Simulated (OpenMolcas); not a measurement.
# A workflow on SiH2Br2 (dibromosilane)

We compute a single-point energy (HF/ANO-RCC-MB), then a single-point energy (CASSCF(2,2)/ANO-RCC-VDZ), then a single-point energy (CASPT2(2,2)/ANO-RCC-VDZ) of SiH2Br2 (dibromosilane). 

The results are computed with OpenMolcas 26.06.

### Step 1. The molecule

SiH2Br2 has 5 atoms, charge 0, and is taken as a singlet. As SMILES, `Br[SiH2]Br`. The shape is that of a GFN2-xTB optimisation.

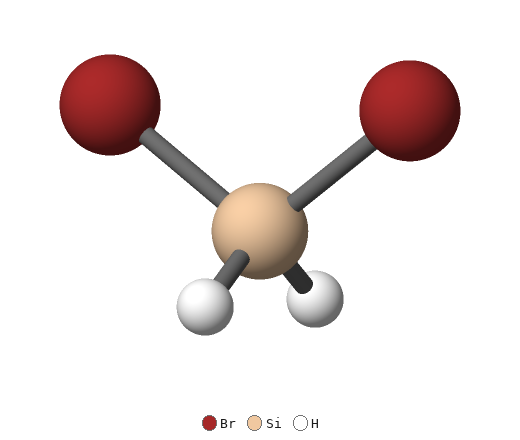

Viewed from a chosen angle; bromine red, silicon light orange, hydrogen white.

### Step 2. A single-point energy at HF/ANO-RCC-MB (DKH2) (run 1)

Input file step1.inp:

```
&GATEWAY
 Coord
 5
 bohr
 Br    -3.14406963    -2.29499679     0.66208445
 Si     0.37235164    -0.11136156     0.12989977
 Br    -0.58254587     3.38404595    -1.94942257
 H      2.05333861    -1.58718097    -1.43995241
 H      1.30092526     0.60949337     2.59739076
 Basis=ANO-RCC-MB
 Group=NoSym

&SEWARD

&SCF
 PrOrbitals=1 1
```

Run with:

```
$ export MOLCAS_MEM=1860
$ pymolcas step1.inp > step1.log
```

The log of the run:

```text
--- Start Module: gateway ---
[...]
--- Stop Module: gateway /rc=_RC_ALL_IS_WELL_ ---
--- Start Module: seward ---
[...]
      Basis functions           47
--- Stop Module: seward /rc=_RC_ALL_IS_WELL_ ---
[...]
--- Start Module: scf ---
[...]
       Convergence after   8 Iterations
[...]
::    Total SCF energy                              -5499.2514146944
[...]
      Total spin, S                                     0.0000000000
[...]
      Total electronic charge=   86.000000
      Total            charge=   -0.000000
[...]
      Dipole Moment (debye):
      Origin of the operator (angstrom)=   -0.7897    0.2306   -0.2727
                   X=  1.9413E+00               Y= -5.7886E-01               Z=  6.7695E-01           Total=  2.1358E+00
      Quadrupole Moment (debye*angstrom):
[...]
--- Stop Module: scf /rc=_RC_ALL_IS_WELL_ ---
[...]
```

Wall time 7.5 s (1 thread of Arm Neoverse V1, shared host); peak memory 0.41 GiB.

### Step 3. A single-point energy at CASSCF(2,2)/ANO-RCC-VDZ (DKH2, RICD fitting) (run 2)

Input file step2.input:

```
>>> EXPORT MOLCAS_PRINT=2

&GATEWAY
  COORD
  5
  bohr
  Br    -3.14406963    -2.29499679     0.66208445
  Si     0.37235164    -0.11136156     0.12989977
  Br    -0.58254587     3.38404595    -1.94942257
  H      2.05333861    -1.58718097    -1.43995241
  H      1.30092526     0.60949337     2.59739076
  BASIS
  ANO-RCC-MB
  GROUP
  NoSym

&SEWARD

&RASSCF
  FILEORB
  $CurrDir/step1.ScfOrb
  ALTER
  2
  1 37 43
  1 44 46
  SPIN
  1
  NACTEL
  2 0 0
  INACTIVE
  42
  RAS2
  2
  ORBLISTING
  Nothing
>>> COPY $Project.RunFile RUNFIL1
>>> COPY $Project.RasOrb INPORB

&GATEWAY
  COORD
  5
  bohr
  Br    -3.14406963    -2.29499679     0.66208445
  Si     0.37235164    -0.11136156     0.12989977
  Br    -0.58254587     3.38404595    -1.94942257
  H      2.05333861    -1.58718097    -1.43995241
  H      1.30092526     0.60949337     2.59739076
  BASIS
  ANO-RCC-VDZ
  GROUP
  NoSym
  RICD

&SEWARD
>>> COPY $Project.RunFile RUNFIL2

&EXPBAS

&RASSCF
  FILEORB
  $Project.ExpOrb
  SPIN
  1
  NACTEL
  2 0 0
  INACTIVE
  42
  RAS2
  2
  ORBLISTING
  Nothing
  ORBAPPEAR
  Compact
```

Run with:

```
$ export MOLCAS_MEM=1860
$ pymolcas step2.input > step2.log
```

The log of the run:

```text
--- Start Module: gateway ---
[...]
--- Stop Module: gateway /rc=_RC_ALL_IS_WELL_ ---
[...]
      Basis functions           47
[...]
      Number of active orbitals                  2
[...]
      Spin quantum number                      0.0
[...]
      Active orbitals                            2
[...]
      Number of CSFs                             3
[...]
      Number of root(s) required                 1
[...]
      Convergence after 49 iterations
[...]
      printout of CI-coefficients larger than  0.05 for root  1
      energy=   -5499.264639
      conf/sym  11     Coeff  Weight
             1  20   0.99428 0.98860
             3  02  -0.10678 0.01140
      Natural orbitals and occupation numbers for root  1
      sym 1:   1.977197   0.022803
      ************************************************************************************************************************
      *                                                    Final results                                                     *
[...]
::    RASSCF root number  1 Total energy:  -5499.26463896
[...]
      Basis functions           61
[...]
--- Start Module: expbas ---
[...]
--- Stop Module: expbas /rc=_RC_ALL_IS_WELL_ ---
--- Start Module: rasscf ---
[...]
      Convergence after 12 iterations
[...]
      Natural orbitals and occupation numbers for root  1
      sym 1:   1.977683   0.022317
      ************************************************************************************************************************
      *                                                    Final results                                                     *
[...]
::    RASSCF root number  1 Total energy:  -5499.35149614
[...]
      Total electronic charge=   86.000000
      Total            charge=   -0.000000
[...]
      Dipole Moment (debye):
      Origin of the operator (angstrom)=   -0.7897    0.2306   -0.2727
                   X=  2.7211E+00               Y= -8.3961E-01               Z=  8.8939E-01           Total=  2.9833E+00
      Quadrupole Moment (debye*angstrom):
[...]
--- Stop Module: rasscf /rc=_RC_ALL_IS_WELL_ ---
[...]
```

Wall time 18 s (1 thread of Arm Neoverse V1, shared host); peak memory 0.41 GiB.

### Step 4. The energy at CASPT2(2,2)/ANO-RCC-VDZ (DKH2, RICD fitting, ipea shift 0.25 Eh, pt2 variant SS) (run 3)

Input file step3.input:

```
>>> EXPORT MOLCAS_PRINT=2

&GATEWAY
  COORD
  5
  bohr
  Br    -3.14406963    -2.29499679     0.66208445
  Si     0.37235164    -0.11136156     0.12989977
  Br    -0.58254587     3.38404595    -1.94942257
  H      2.05333861    -1.58718097    -1.43995241
  H      1.30092526     0.60949337     2.59739076
  BASIS = ANO-RCC-VDZ
  GROUP = NoSym
  RICD

&SEWARD

&RASSCF
  FILEORB = $CurrDir/step2.RasOrb
  SPIN = 1
  NACTEL = 2 0 0
  INACTIVE = 42
  RAS2 = 2
  ORBLISTING = Nothing
  ORBAPPEAR = Compact

&CASPT2
  IMAGINARY = 0.2
```

Run with:

```
$ export MOLCAS_MEM=1860
$ pymolcas step3.input > step3.log
```

The log of the run:

```text
--- Start Module: gateway ---
[...]
--- Stop Module: gateway /rc=_RC_ALL_IS_WELL_ ---
[...]
      Basis functions           61
[...]
--- Start Module: rasscf ---
[...]
      Number of active orbitals                  2
[...]
      Spin quantum number                      0.0
[...]
      Active orbitals                            2
[...]
      Number of CSFs                             3
[...]
      Number of root(s) required                 1
[...]
      Convergence after  4 iterations
[...]
      printout of CI-coefficients larger than  0.05 for root  1
      energy=   -5499.351496
      conf/sym  11     Coeff  Weight
             1  20   0.99440 0.98884
             3  02  -0.10563 0.01116
      Natural orbitals and occupation numbers for root  1
      sym 1:   1.977682   0.022318
      ************************************************************************************************************************
      *                                                    Final results                                                     *
[...]
::    RASSCF root number  1 Total energy:  -5499.35149614
[...]
      Total electronic charge=   86.000000
      Total            charge=   -0.000000
[...]
      Dipole Moment (debye):
      Origin of the operator (angstrom)=   -0.7897    0.2306   -0.2727
                   X=  2.7211E+00               Y= -8.3963E-01               Z=  8.8939E-01           Total=  2.9833E+00
      Quadrupole Moment (debye*angstrom):
[...]
--- Stop Module: rasscf /rc=_RC_ALL_IS_WELL_ ---
[...]
--- Start Module: caspt2 ---
[...]
      E2 (Variational):          -0.1036610770
      Total energy:           -5499.4551572186
[...]
      Reference weight:           0.94832
[...]
::    CASPT2 Root  1     Total energy:  -5499.45515722
[...]
--- Stop Module: caspt2 /rc=_RC_ALL_IS_WELL_ ---
[...]
```

It took 9 s on 1 thread of Arm Neoverse V1, shared host; peak memory 0.27 GiB.

### Step 5. Summary of results

| quantity | value |
| --- | --- |
| run 1, HF/ANO-RCC-MB: total energy | -5499.25141 Eh |
| run 1, HF/ANO-RCC-MB: dipole moment | 2.14 D |
| run 1, HF/ANO-RCC-MB: HOMO energy | -11.84 eV |
| run 1, HF/ANO-RCC-MB: LUMO energy | 2.40 eV |
| run 1, HF/ANO-RCC-MB: HOMO–LUMO gap | 14.25 eV |
| run 2, CASSCF(2,2)/ANO-RCC-VDZ: total energy | -5499.35150 Eh |
| run 2, CASSCF(2,2)/ANO-RCC-VDZ: dipole moment (CASSCF density) | 2.98 D |
| run 3, CASPT2(2,2)/ANO-RCC-VDZ: total energy | -5499.45516 Eh |
| run 3, CASPT2(2,2)/ANO-RCC-VDZ: dipole moment (CASSCF density) | 2.98 D |

What this shows: Mulliken charges (run 2, CASSCF(2,2)/ANO-RCC-VDZ) run from -0.29 on Br3 to +0.86 on Si2; they depend strongly on the basis.
